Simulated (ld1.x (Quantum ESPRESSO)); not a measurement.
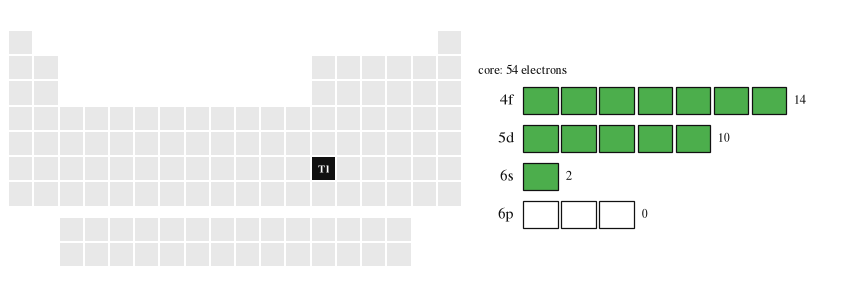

**Figure 1.** Left, the place of thallium in the periodic table; right, the valence shells of the reference configuration: a box for each of the 2l + 1 orbitals, shaded by the share of the shell that is filled, with the electron count at the right.

# Tl: pseudopotential generation (part 1 of 2)

- system: thallium (Tl, Z = 81), core [Xe], reference valence 4f14 5d10 6s2 6p0 (an ion of charge +1), valence charge 27.
- method: TM potential, PBE, scalar-relativistic, made with ld1.x (Quantum ESPRESSO) 7.5

**The program's output**
```
     Program LD1 v.7.5
     --------------------------- All-electron run ----------------------------

     Tl
     scalar relativistic calculation

     atomic number is 81.00
     dft =PBE   lsd =0 sic =0 latt =0  beta=0.20 tr2=1.0E-14
     Exchange-correlation= PBE
                           (   1   4   3   4   0   0   0)
     mesh =1281 r(mesh) = 100.03807 a.u. xmin = -7.00 dx = 0.01250
     1 Ry =  13.60569312 eV, c = 137.03599908

     n l     nl                  e(Ry)          e(Ha)          e(eV)
     1 0     1S 1( 2.00)     -6294.8696     -3147.4348    -85646.0645
     2 0     2S 1( 2.00)     -1121.2117      -560.6059    -15254.8626
     2 1     2P 1( 6.00)      -964.2109      -482.1054    -13118.7571
     3 0     3S 1( 2.00)      -268.0316      -134.0158     -3646.7553
     3 1     3P 1( 6.00)      -222.8557      -111.4279     -3032.1067
     4 0     4S 1( 2.00)       -60.2393       -30.1197      -819.5975
     4 1     4P 1( 6.00)       -45.4349       -22.7175      -618.1734
     3 2     3D 1(10.00)      -176.1119       -88.0559     -2396.1241
     5 0     5S 1( 2.00)       -10.1634        -5.0817      -138.2806
     5 1     5P 1( 6.00)        -6.1289        -3.0645       -83.3883
     4 2     4D 1(10.00)       -28.0985       -14.0493      -382.3002
     4 3     4F 1(14.00)        -8.9156        -4.4578      -121.3027
     5 2     5D 1(10.00)        -1.6724        -0.8362       -22.7546
     6 0     6S 1( 2.00)        -1.1987        -0.5993       -16.3086
     6 1     6P 1( 0.00)        -0.6020        -0.3010        -8.1901

     final scf error:  8.2E-15 reached in  26 iterations

     Etot =  -40491.520765 Ry,  -20245.760383 Ha, -550915.205617 eV

     Ekin =   45623.962143 Ry,   22811.981071 Ha,  620745.627970 eV
     Encl = -100957.463885 Ry,  -50478.731942 Ha,-1373596.272090 eV
     Eh   =   15598.280024 Ry,    7799.140012 Ha,  212225.411248 eV
     Exc  =    -756.299047 Ry,    -378.149524 Ha,  -10289.972745 eV

     normalization and overlap integrals

     s(1S/1S) =  1.000000  <r> =   0.0163  <r2> =    0.0004  r(max) =   0.0100
     s(2S/2S) =  1.000000  <r> =   0.0687  <r2> =    0.0056  r(max) =   0.0582
     s(2P/2P) =  1.000000  <r> =   0.0623  <r2> =    0.0048  r(max) =   0.0482
     s(3S/3S) =  1.000000  <r> =   0.1775  <r2> =    0.0361  r(max) =   0.1642
     s(3P/3P) =  1.000000  <r> =   0.1793  <r2> =    0.0373  r(max) =   0.1642
     s(4S/4S) =  1.000000  <r> =   0.3916  <r2> =    0.1730  r(max) =   0.3699
     s(4P/4P) =  1.000000  <r> =   0.4176  <r2> =    0.1981  r(max) =   0.3889
     s(3D/3D) =  1.000000  <r> =   0.1624  <r2> =    0.0309  r(max) =   0.1327
     s(5S/5S) =  1.000000  <r> =   0.8771  <r2> =    0.8623  r(max) =   0.8030
     s(5P/5P) =  1.000000  <r> =   1.0077  <r2> =    1.1469  r(max) =   0.9099
     s(4D/4D) =  1.000000  <r> =   0.4398  <r2> =    0.2233  r(max) =   0.3938
     s(4F/4F) =  1.000000  <r> =   0.4677  <r2> =    0.2629  r(max) =   0.3563
     s(5D/5D) =  1.000000  <r> =   1.3826  <r2> =    2.2419  r(max) =   1.1113
     s(6S/6S) =  1.000000  <r> =   2.3881  <r2> =    6.4573  r(max) =   2.0504
     s(6P/6P) =  1.000000  <r> =   3.2656  <r2> =   12.1882  r(max) =   2.6995

     ------------------------ End of All-electron run ------------------------

     --------------------- Generating NC pseudopotential ---------------------

      Generating local pot.: lloc=0, matching radius rcloc =   1.7500

      Computing core charge for nlcc:

       r > 0.91 : true rho core
       r < 0.91 : rho core = a sin(br)/r    a=  19.26  b=   2.57

      Integrated core pseudo-charge :  11.41

      Wfc   6P  rcut= 2.412  Using Troullier-Martins method

      Wfc   5D  rcut= 2.129  Using Troullier-Martins method

      Wfc   4F  rcut= 0.910  Using Troullier-Martins method

     ------------------- End of pseudopotential generation -------------------

     --------------------------- All-electron run ----------------------------

     Tl
     scalar relativistic calculation

     atomic number is 81.00
     dft =PBE   lsd =0 sic =0 latt =0  beta=0.20 tr2=1.0E-14
     Exchange-correlation= PBE
                           (   1   4   3   4   0   0   0)
     mesh =1281 r(mesh) = 100.03807 a.u. xmin = -7.00 dx = 0.01250
     1 Ry =  13.60569312 eV, c = 137.03599908

     n l     nl                  e(Ry)          e(Ha)          e(eV)
     1 0     1S 1( 2.00)     -6294.8696     -3147.4348    -85646.0645
     2 0     2S 1( 2.00)     -1121.2117      -560.6059    -15254.8626
     2 1     2P 1( 6.00)      -964.2109      -482.1054    -13118.7571
     3 0     3S 1( 2.00)      -268.0316      -134.0158     -3646.7553
     3 1     3P 1( 6.00)      -222.8557      -111.4279     -3032.1067
     4 0     4S 1( 2.00)       -60.2393       -30.1197      -819.5975
     4 1     4P 1( 6.00)       -45.4349       -22.7175      -618.1734
     3 2     3D 1(10.00)      -176.1119       -88.0559     -2396.1241
     5 0     5S 1( 2.00)       -10.1634        -5.0817      -138.2806
     5 1     5P 1( 6.00)        -6.1289        -3.0645       -83.3883
     4 2     4D 1(10.00)       -28.0985       -14.0493      -382.3002
     4 3     4F 1(14.00)        -8.9156        -4.4578      -121.3027
     5 2     5D 1(10.00)        -1.6724        -0.8362       -22.7546
     6 0     6S 1( 2.00)        -1.1987        -0.5993       -16.3086
     6 1     6P 1( 0.00)        -0.6020        -0.3010        -8.1901

     final scf error:  8.2E-15 reached in  26 iterations

     Etot =  -40491.520765 Ry,  -20245.760383 Ha, -550915.205617 eV

     Ekin =   45623.962143 Ry,   22811.981071 Ha,  620745.627970 eV
     Encl = -100957.463885 Ry,  -50478.731942 Ha,-1373596.272090 eV
     Eh   =   15598.280024 Ry,    7799.140012 Ha,  212225.411248 eV
     Exc  =    -756.299047 Ry,    -378.149524 Ha,  -10289.972745 eV

     normalization and overlap integrals

     s(1S/1S) =  1.000000  <r> =   0.0163  <r2> =    0.0004  r(max) =   0.0100
     s(2S/2S) =  1.000000  <r> =   0.0687  <r2> =    0.0056  r(max) =   0.0582
     s(2P/2P) =  1.000000  <r> =   0.0623  <r2> =    0.0048  r(max) =   0.0482
     s(3S/3S) =  1.000000  <r> =   0.1775  <r2> =    0.0361  r(max) =   0.1642
     s(3P/3P) =  1.000000  <r> =   0.1793  <r2> =    0.0373  r(max) =   0.1642
     s(4S/4S) =  1.000000  <r> =   0.3916  <r2> =    0.1730  r(max) =   0.3699
     s(4P/4P) =  1.000000  <r> =   0.4176  <r2> =    0.1981  r(max) =   0.3889
     s(3D/3D) =  1.000000  <r> =   0.1624  <r2> =    0.0309  r(max) =   0.1327
     s(5S/5S) =  1.000000  <r> =   0.8771  <r2> =    0.8623  r(max) =   0.8030
     s(5P/5P) =  1.000000  <r> =   1.0077  <r2> =    1.1469  r(max) =   0.9099
     s(4D/4D) =  1.000000  <r> =   0.4398  <r2> =    0.2233  r(max) =   0.3938
     s(4F/4F) =  1.000000  <r> =   0.4677  <r2> =    0.2629  r(max) =   0.3563
     s(5D/5D) =  1.000000  <r> =   1.3826  <r2> =    2.2419  r(max) =   1.1113
     s(6S/6S) =  1.000000  <r> =   2.3881  <r2> =    6.4573  r(max) =   2.0504
     s(6P/6P) =  1.000000  <r> =   3.2656  <r2> =   12.1882  r(max) =   2.6995

     ------------------------ End of All-electron run ------------------------

     Computing logarithmic derivative in   2.58395
     Computing logarithmic derivative in   2.58395
     Computing the partial wave expansion
       no projector for channel:   0
     R is outside the sphere for l=    1 j= 0.00
     R is outside the sphere for l=    2 j= 0.00
     R is outside the sphere for l=    3 j= 0.00

     ---------------------- Testing the pseudopotential ----------------------

     Tl
     scalar relativistic calculation

     atomic number is 81.00   valence charge is 27.00
     dft =PBE   lsd =0 sic =0 latt =0  beta=0.20 tr2=1.0E-14
     mesh =1281 r(mesh) = 100.03807 xmin = -7.00 dx = 0.01250

     n l     nl             e AE (Ry)        e PS (Ry)    De AE-PS (Ry)
     4 3     4F   1(14.00)       -8.91559       -8.91563        0.00005
     3 2     5D   1(10.00)       -1.67244       -1.67244        0.00000
     1 0     6S   1( 2.00)       -1.19866       -1.19866       -0.00000
     2 1     6P   1( 0.00)       -0.60196       -0.60196       -0.00000

     eps = 1.1E-15  iter = 17

     Etot =  -40491.520765 Ry,  -20245.760383 Ha, -550915.205617 eV
     Etotps =  -842.470776 Ry,    -421.235388 Ha,  -11462.398838 eV

     Ekin =    1179.006026 Ry,     589.503013 Ha,   16041.194182 eV
     Encl =   -1319.785174 Ry,    -659.892587 Ha,  -17956.592072 eV
     Ehrt =     691.622570 Ry,     345.811285 Ha,    9410.004438 eV
     Ecxc =     -96.571365 Ry,     -48.285682 Ha,   -1313.920356 eV
     (Ecc =     -20.494986 Ry,     -10.247493 Ha,    -278.848485 eV)
     Epseu=   -1296.742832 Ry,    -648.371416 Ha,  -17643.085029 eV

     ---------------------- End of pseudopotential test ----------------------
```

**Output of the test run (extracts)**
```
     ---------------------- Testing the pseudopotential ----------------------

     Tl
     scalar relativistic calculation

     atomic number is 81.00   valence charge is 27.00
     dft =PBE   lsd =0 sic =0 latt =0  beta=0.20 tr2=1.0E-14
     mesh =1281 r(mesh) = 100.03807 xmin = -7.00 dx = 0.01250

     n l     nl             e AE (Ry)        e PS (Ry)    De AE-PS (Ry)
     4 3     4F   1(14.00)       -8.91559       -8.91563        0.00005
     3 2     5D   1(10.00)       -1.67244       -1.67244        0.00000
     1 0     6S   1( 2.00)       -1.19866       -1.19866       -0.00000
     2 1     6P   1( 0.00)       -0.60196       -0.60196       -0.00000

     eps = 6.3E-15  iter = 12

     Etot =  -40491.520765 Ry,  -20245.760383 Ha, -550915.205617 eV
     Etotps =  -842.470773 Ry,    -421.235387 Ha,  -11462.398805 eV

     Ekin =    1179.006028 Ry,     589.503014 Ha,   16041.194213 eV
     Encl =   -1319.785174 Ry,    -659.892587 Ha,  -17956.592065 eV
     Ehrt =     691.622569 Ry,     345.811284 Ha,    9410.004431 eV
     Ecxc =     -96.571365 Ry,     -48.285682 Ha,   -1313.920355 eV
     (Ecc =     -20.494986 Ry,     -10.247493 Ha,    -278.848485 eV)
     Epseu=   -1296.742832 Ry,    -648.371416 Ha,  -17643.085029 eV

     ---------------------- End of pseudopotential test ----------------------

     ---------------------- Testing the pseudopotential ----------------------

     Tl
     scalar relativistic calculation

     atomic number is 81.00   valence charge is 27.00
     dft =PBE   lsd =0 sic =0 latt =0  beta=0.20 tr2=1.0E-14
     mesh =1281 r(mesh) = 100.03807 xmin = -7.00 dx = 0.01250

     n l     nl             e AE (Ry)        e PS (Ry)    De AE-PS (Ry)
     4 3     4F   1(14.00)       -8.38071       -8.39273        0.01202  !
     3 2     5D   1(10.00)       -1.13818       -1.14111        0.00293
     1 0     6S   1( 2.00)       -0.70160       -0.70166        0.00006
     2 1     6P   1( 1.00)       -0.17421       -0.17410       -0.00011

     eps = 5.5E-15  iter = 14

     Etot =  -40491.900530 Ry,  -20245.950265 Ha, -550920.372580 eV
     Etotps =  -842.850603 Ry,    -421.425301 Ha,  -11467.566653 eV
     dEtot_ae =      -0.379765 Ry
     dEtot_ps =      -0.379830 Ry,   Delta E=       0.000065 Ry

     Ekin =    1179.113170 Ry,     589.556585 Ha,   16042.651949 eV
     Encl =   -1334.229909 Ry,    -667.114954 Ha,  -18153.122694 eV
     Ehrt =     705.559512 Ry,     352.779756 Ha,    9599.626196 eV
     Ecxc =     -96.884550 Ry,     -48.442275 Ha,   -1318.181454 eV
     (Ecc =     -20.494986 Ry,     -10.247493 Ha,    -278.848485 eV)
     Epseu=   -1296.408826 Ry,    -648.204413 Ha,  -17638.540649 eV

     ---------------------- End of pseudopotential test ----------------------

     ---------------------- Testing the pseudopotential ----------------------

     Tl
     scalar relativistic calculation

     atomic number is 81.00   valence charge is 27.00
     dft =PBE   lsd =0 sic =0 latt =0  beta=0.20 tr2=1.0E-14
     mesh =1281 r(mesh) = 100.03807 xmin = -7.00 dx = 0.01250

     n l     nl             e AE (Ry)        e PS (Ry)    De AE-PS (Ry)
     4 3     4F   1(14.00)       -9.69573       -9.68260       -0.01313  !
     3 2     5D   1(10.00)       -2.43702       -2.43641       -0.00061
     1 0     6S   1( 1.00)       -1.86485       -1.86610        0.00125
     2 1     6P   1( 0.00)       -1.17805       -1.17901        0.00096

     eps = 1.6E-16  iter = 19

     Etot =  -40489.993497 Ry,  -20244.996748 Ha, -550894.426072 eV
     Etotps =  -840.942450 Ry,    -420.471225 Ha,  -11441.604911 eV
     dEtot_ae =       1.527268 Ry
     dEtot_ps =       1.528323 Ry,   Delta E=      -0.001055 Ry

     Ekin =    1179.572465 Ry,     589.786232 Ha,   16048.900973 eV
     Encl =   -1298.583247 Ry,    -649.291624 Ha,  -17668.125158 eV
     Ehrt =     672.057885 Ry,     336.028943 Ha,    9143.813349 eV
     Ecxc =     -95.994149 Ry,     -47.997074 Ha,   -1306.066931 eV
     (Ecc =     -20.494986 Ry,     -10.247493 Ha,    -278.848485 eV)
     Epseu=   -1297.995404 Ry,    -648.997702 Ha,  -17660.127145 eV

     ---------------------- End of pseudopotential test ----------------------

     ---------------------- Testing the pseudopotential ----------------------

     Tl
     scalar relativistic calculation

     atomic number is 81.00   valence charge is 27.00
     dft =PBE   lsd =0 sic =0 latt =0  beta=0.20 tr2=1.0E-14
     mesh =1281 r(mesh) = 100.03807 xmin = -7.00 dx = 0.01250

     n l     nl             e AE (Ry)        e PS (Ry)    De AE-PS (Ry)
     4 3     4F   1(14.00)      -10.54117      -10.51850       -0.02266  !
     3 2     5D   1(10.00)       -3.25725       -3.25892        0.00167
     1 0     6S   1( 0.00)       -2.57367       -2.57830        0.00463
     2 1     6P   1( 0.00)       -1.80271       -1.80657        0.00386

     eps = 5.2E-15  iter =  9

     Etot =  -40487.778213 Ry,  -20243.889107 Ha, -550864.285602 eV
     Etotps =  -838.723673 Ry,    -419.361837 Ha,  -11411.416915 eV
     dEtot_ae =       3.742552 Ry
     dEtot_ps =       3.747100 Ry,   Delta E=      -0.004548 Ry

     Ekin =    1180.196654 Ry,     590.098327 Ha,   16057.393493 eV
     Encl =   -1275.657663 Ry,    -637.828832 Ha,  -17356.206699 eV
     Ehrt =     651.587584 Ry,     325.793792 Ha,    8865.300716 eV
     Ecxc =     -95.376101 Ry,     -47.688050 Ha,   -1297.657955 eV
     (Ecc =     -20.494986 Ry,     -10.247493 Ha,    -278.848485 eV)
     Epseu=   -1299.474147 Ry,    -649.737074 Ha,  -17680.246468 eV

     ---------------------- End of pseudopotential test ----------------------
```

(Continued in part 2.) Outcome of the run: generated; 4f isn't converged at 400 Ry in the Bessel test.

Time and hardware: the calculation behind this needed 4.4 s of wall time on one thread (processor not recorded).
